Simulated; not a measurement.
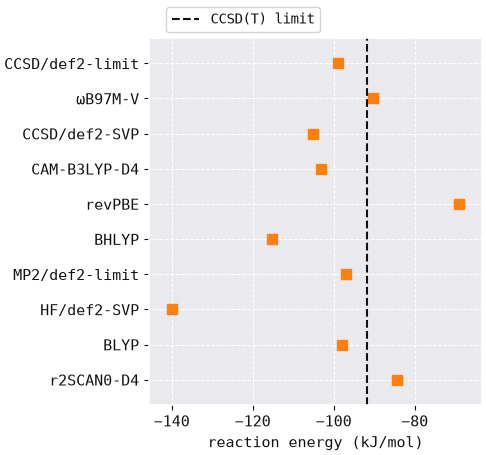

Electronic reaction energy of AlSi₃H₉ ([AlH2][SiH2][SiH2][SiH3]) + SnNH₃O ([NH2][Sn][OH]) [singlet] → SnSiNH₅O ([NH2][Sn][O][SiH3]) [singlet] + AlSi₂H₇ ([AlH2][SiH2][SiH3]) (SMILES in brackets) at several levels (functionals in def2-TZVPP unless a basis is named), isolated molecules at PBE0-D4 triple-zeta geometries, minima by their frequencies, no zero-point or thermal terms. The line is frozen-core CCSD(T) at the basis limit (MP2 extrapolated from triple and quadruple zeta, plus CCSD(T) less MP2 in a smaller set). No dispersion term is added to revPBE, BHLYP and BLYP. The distance of CCSD/def2-SVP and HF/def2-SVP to the limit includes basis error. Core potentials past Kr.

**What do zero-point energy and temperature add?**

Zero-point change −4.6 kJ/mol; at 298.15 K and 1 bar the CCSD(T) limit plus thermal terms gives an enthalpy of reaction of −95.0 and a free energy of −105.3 kJ/mol (harmonic PBE0-D4 modes, ideal gas).

**Give the values.**

| level | kJ/mol | less CCSD(T) limit |
| --- | --- | --- |
| CCSD/def2-limit | −98.9 | −7.1 |
| ωB97M-V | −90.4 | 1.4 |
| CCSD/def2-SVP | −105.2 | −13.4 |
| CAM-B3LYP-D4 | −103.2 | −11.4 |
| revPBE | −69.0 | 22.8 |
| BHLYP | −115.2 | −23.4 |
| MP2/def2-limit | −96.9 | −5.1 |
| HF/def2-SVP | −140.0 | −48.2 |
| BLYP | −98.0 | −6.2 |
| r2SCAN0-D4 | −84.3 | 7.5 |
| CCSD(T) limit | −91.8 | 0.0 |

Note: outer-core shells are correlated without core-valence functions, which makes the correlated values less sure; spin-orbit coupling is left out, and with Sn it can shift these values; one conformer of each flexible molecule.
